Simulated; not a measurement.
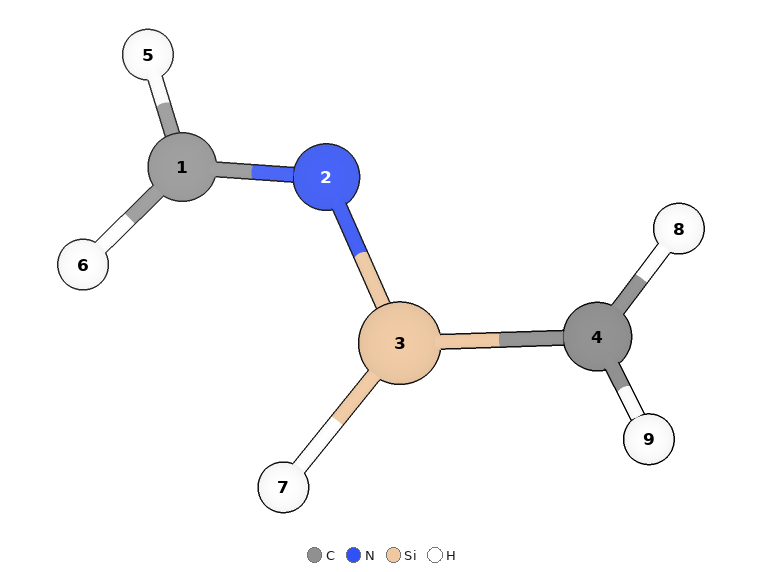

Atoms carry their numbers in the input. The computed structure is the end point of a PBE-D4/def2-SVP optimisation. No frequency run is at hand to confirm it as a minimum.

Estimate the angles N2–C1–H5, N2–C1–H6, C1–N2–Si3, N2–Si3–C4, N2–Si3–H7, C4–Si3–H7, Si3–C4–H8, Si3–C4–H9.

| angle | degrees |
| --- | --- |
| N2–C1–H5 | 119.9 |
| N2–C1–H6 | 125.1 |
| C1–N2–Si3 | 125.8 |
| N2–Si3–C4 | 119.8 |
| N2–Si3–H7 | 117.0 |
| C4–Si3–H7 | 123.2 |
| Si3–C4–H8 | 121.2 |
| Si3–C4–H9 | 122.1 |

Run time: the run behind this (9 atoms in its input) needed 13 s of wall time on 2 threads of Arm Neoverse V1. The host was shared, and the program was a development build.
